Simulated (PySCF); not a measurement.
# triplet C3H6O: levels of theory compared

Wanted: a comparison of 6 runs (U-revPBE/cc-pVDZ, UB3LYP/cc-pVDZ, UBHLYP/cc-pVDZ, UPBE0/cc-pVDZ, USVWN5/cc-pVDZ, UCCSD(T)/cc-pVDZ) of triplet C3H6O. The job is set up through a Python script.

The results are computed with PySCF 2.14.0.

### Step 1. The molecule

The species is C3H6O (10 atoms), meant as a triplet with charge 0. As SMILES of the parent species, `C=CCO`. The shape is that of a PBE0-D4/def2-TZVP optimisation. That shape belongs to the parent species and isn't relaxed for this state.

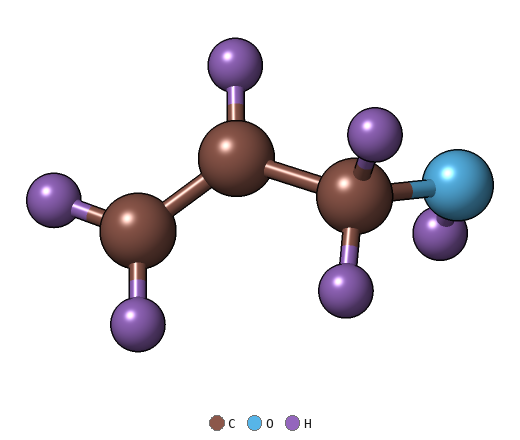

Viewed from a chosen angle; carbon brown, oxygen blue, hydrogen purple.

### Step 2. A single-point energy at U-revPBE/cc-pVDZ (run 1)

Input file input.py:

```python
from pyscf import gto, dft

system = gto.Mole()
system.atom = '''
C     -2.068078     1.790516     1.070020
C      0.267982     0.939307     0.763827
C      0.898073    -1.643589    -0.175404
O      2.435744    -1.573556    -2.362554
H     -3.693564     0.605147     0.662897
H     -2.448178     3.684437     1.751228
H      1.874495     2.157614     1.166736
H     -0.846484    -2.719694    -0.505747
H      2.003733    -2.670485     1.237733
H      1.576277    -0.569677    -3.608678
'''
system.unit = 'bohr'
system.spin = 2
system.verbose = 3
system.basis = 'cc-pvdz'
system.max_memory = 1860
system.build()

mf = dft.UKS(system)
mf.xc = 'revpbe'
mf.grids.level = 5
mf.conv_tol = 1e-10
mf.kernel()
if not mf.converged:
    mf = mf.newton().run(mf.mo_coeff, mf.mo_occ)

e_final = mf.e_tot
print('Final energy', e_final)
```

On the command line:

```
$ OMP_NUM_THREADS=1 python input.py
```

What it wrote:

```text
WARN: HOMO -0.100793902807968 >= LUMO -0.316674320662182

WARN: HOMO -0.000828439508569367 >= LUMO -0.0549521856402655

WARN: HOMO -0.00832073901825581 >= LUMO -0.132532108945396

WARN: HOMO -0.0592339691072663 >= LUMO -0.19575240020288

WARN: HOMO -0.0643608329703356 >= LUMO -0.187345194699895

WARN: HOMO -0.0655225360241358 >= LUMO -0.186056578283503

WARN: HOMO -0.0663096514857617 >= LUMO -0.186440352951682

WARN: HOMO -0.0663571602228847 >= LUMO -0.186487477868111

WARN: HOMO -0.0663623752178353 >= LUMO -0.186541359110342

WARN: HOMO -0.0663269296732403 >= LUMO -0.186542388365805

WARN: HOMO -0.0663217763347053 >= LUMO -0.186544114260635

WARN: HOMO -0.066323238582795 >= LUMO -0.186539864166351

WARN: HOMO -0.0663243975438856 >= LUMO -0.186539414557431

WARN: HOMO -0.0663252967794965 >= LUMO -0.18653974567573

WARN: HOMO -0.0663241881930361 >= LUMO -0.186538820762961

converged SCF energy = -192.89951464598  <S^2> = 2.0061325  2S+1 = 3.0040856
Final energy -192.89951464597988
```

Wall time 37 s (1 thread of Arm Neoverse V2, shared host); peak memory 0.45 GiB.

### Step 3. A single-point energy at UB3LYP/cc-pVDZ (run 2)

Input file start.xyz:

```xyz
10
C3H6O
C     -1.094380     0.947500     0.566230
C      0.141810     0.497060     0.404200
C      0.475240    -0.869750    -0.092820
O      1.288940    -0.832690    -1.250210
H     -1.954550     0.320230     0.350790
H     -1.295520     1.949720     0.926710
H      0.991940     1.141760     0.617410
H     -0.447940    -1.439200    -0.267630
H      1.060330    -1.413160     0.654980
H      0.834130    -0.301460    -1.909630
```

Input file job.py:

```python
from pyscf import gto, dft

system = gto.M(
    atom='start.xyz',
    verbose=3,
    basis='cc-pvdz',
    spin=2,
    max_memory=1860,
)

mf = dft.UKS(system, xc='b3lyp')
mf.conv_tol = 1e-10
mf.grids.level = 5
mf.kernel()
if not mf.converged:
    mf = mf.newton().run(mf.mo_coeff, mf.mo_occ)

energy = mf.e_tot
print(f'total energy: {energy:.8f} hartree')
```

On the command line:

```
$ OMP_NUM_THREADS=1 python job.py
```

What it wrote:

```text
WARN: HOMO -0.0827271886848915 >= LUMO -0.318245883578469

WARN: HOMO -0.0585807802386298 >= LUMO -0.105250144550505

WARN: HOMO -0.0506285152440284 >= LUMO -0.136147302968099

WARN: HOMO -0.09971033985122 >= LUMO -0.181002301470513

WARN: HOMO -0.102946034683912 >= LUMO -0.166933691580171

WARN: HOMO -0.104683662767798 >= LUMO -0.164921146052411

WARN: HOMO -0.105823633007834 >= LUMO -0.164692369042222

WARN: HOMO -0.106123119911878 >= LUMO -0.164385918755424

WARN: HOMO -0.106382608946958 >= LUMO -0.164488464667518

WARN: HOMO -0.106466504767727 >= LUMO -0.164527161504538

WARN: HOMO -0.106480926169362 >= LUMO -0.164528409236276

WARN: HOMO -0.106485831523707 >= LUMO -0.164537700804483

WARN: HOMO -0.106483530660372 >= LUMO -0.164533599394189

WARN: HOMO -0.106485265689229 >= LUMO -0.164535014257073

WARN: HOMO -0.10648462859008 >= LUMO -0.164534039849519

converged SCF energy = -192.958703836521  <S^2> = 2.006527  2S+1 = 3.0043482
total energy: -192.95870384 hartree
```

Wall time 38 s (1 thread of Arm Neoverse V2, shared host); peak memory 0.45 GiB.

### Step 4. The energy at UBHLYP/cc-pVDZ (run 3)

Input file run.py:

```python
from pyscf import gto, dft

molecule = gto.M(
    atom='''
C     -2.068078     1.790516     1.070020
C      0.267982     0.939307     0.763827
C      0.898073    -1.643589    -0.175404
O      2.435744    -1.573556    -2.362554
H     -3.693564     0.605147     0.662897
H     -2.448178     3.684437     1.751228
H      1.874495     2.157614     1.166736
H     -0.846484    -2.719694    -0.505747
H      2.003733    -2.670485     1.237733
H      1.576277    -0.569677    -3.608678
''',
    charge=0,
    max_memory=1860,
    basis='cc-pvdz',
    spin=2,
    verbose=3,
    unit='bohr',
)

myscf = dft.UKS(molecule, xc='bhandhlyp')
myscf.conv_tol = 1e-10
myscf.grids.level = 5
myscf.kernel()
if not myscf.converged:
    myscf = myscf.newton().run(myscf.mo_coeff, myscf.mo_occ)

e_tot = myscf.e_tot
print(f'total energy: {e_tot:.8f} hartree')
```

On the command line:

```
$ OMP_NUM_THREADS=1 python run.py
```

What it wrote:

```text
WARN: HOMO -0.0444624985905113 >= LUMO -0.311550043724471

converged SCF energy = -192.850850123233  <S^2> = 2.0090126  2S+1 = 3.0060024
total energy: -192.85085012 hartree
```

Wall time 38 s (1 thread of Arm Neoverse V2, shared host); peak memory 0.45 GiB.

Runs 4 to 5 aren't shown in full; the table further down has their settings and results.

### Step 5. A single-point energy at UCCSD(T)/cc-pVDZ (run 6)

Input file job.py:

```python
from pyscf import gto, cc

mol = gto.Mole()
mol.atom = '''
C     -2.068078     1.790516     1.070020
C      0.267982     0.939307     0.763827
C      0.898073    -1.643589    -0.175404
O      2.435744    -1.573556    -2.362554
H     -3.693564     0.605147     0.662897
H     -2.448178     3.684437     1.751228
H      1.874495     2.157614     1.166736
H     -0.846484    -2.719694    -0.505747
H      2.003733    -2.670485     1.237733
H      1.576277    -0.569677    -3.608678
'''
mol.charge = 0
mol.verbose = 3
mol.spin = 2
mol.basis = 'cc-pvdz'
mol.unit = 'bohr'
mol.max_memory = 1860
mol.build()

hf = mol.UHF()
hf.conv_tol = 1e-10
hf.kernel()
if not hf.converged:
    hf = hf.newton().run(hf.mo_coeff, hf.mo_occ)

mycc = cc.CCSD(hf, frozen=4)
mycc.kernel()
e_t = mycc.ccsd_t()
etot = mycc.e_tot + e_t
print('E(%s) = %.9f' % ('CCSD(T)', etot))
```

On the command line:

```
$ OMP_NUM_THREADS=1 python job.py
```

What it wrote:

```text
WARN: HOMO 0.0421243067635175 >= LUMO -0.27602013224055

converged SCF energy = -191.807612757886  <S^2> = 2.0204956  2S+1 = 3.0136327
E(UCCSD) = -192.4096376471638  E_corr = -0.6020248892773907
UCCSD(T) correction = -0.0149071891865993
E(CCSD(T)) = -192.424544836
```

Wall time 3.5 min (1 thread of Arm Neoverse V2, shared host); peak memory 2 GiB.

### Step 6. All runs side by side

| run | level | integration grid | frozen core orbitals | energy (Eh) | dipole moment (D) of the reference | HOMO energy (eV) | ⟨S²⟩ | wall time |
| --- | --- | --- | --- | --- | --- | --- | --- | --- |
| 1 | U-revPBE/cc-pVDZ | 5 | – | -192.899515 | 0.95 | -1.80 | 2.006 | 37 s |
| 2 | UB3LYP/cc-pVDZ | 5 | – | -192.958704 | 1.31 | -2.90 | 2.007 | 38 s |
| 3 | UBHLYP/cc-pVDZ | 5 | – | -192.850850 | 1.56 | -4.36 | 2.009 | 38 s |
| 4 | UPBE0/cc-pVDZ | 5 | – | -192.737288 | 1.40 | -3.27 | 2.008 | 38 s |
| 5 | USVWN5/cc-pVDZ | 5 | – | -191.287666 | 0.80 | -1.68 | 2.003 | 25 s |
| 6 | UCCSD(T)/cc-pVDZ | – | 4 | -192.424545 | 1.73 | -6.54 | 2.020 | 3.5 min |

### Step 7. What came out

| quantity | value |
| --- | --- |
| run 6: total energy | -192.42454 Eh |
| run 6: dipole moment (Hartree–Fock density) | 1.73 D |
| run 6: HOMO energy (Hartree–Fock orbitals) (highest over α and β) | -6.54 eV |
| run 6: LUMO energy (Hartree–Fock orbitals) (lowest over α and β) | 1.08 eV |
| run 6: correlation energy (4 core orbitals frozen) | -616.9 mEh |
| run 6: (T) correction | -14.91 mEh |
| run 6: ⟨S²⟩ of the reference determinant | 2.020 |
| run 6: T1 diagnostic | 0.013 |

What this shows: Over runs 1, 2, 3, 4, 5 the dipole moment (its size) runs from 0.80 D (USVWN5/cc-pVDZ) to 1.56 D (UBHLYP/cc-pVDZ). Totals of different functionals can't be ranked against each other. All runs together took 6.4 min, the longest 3.5 min.
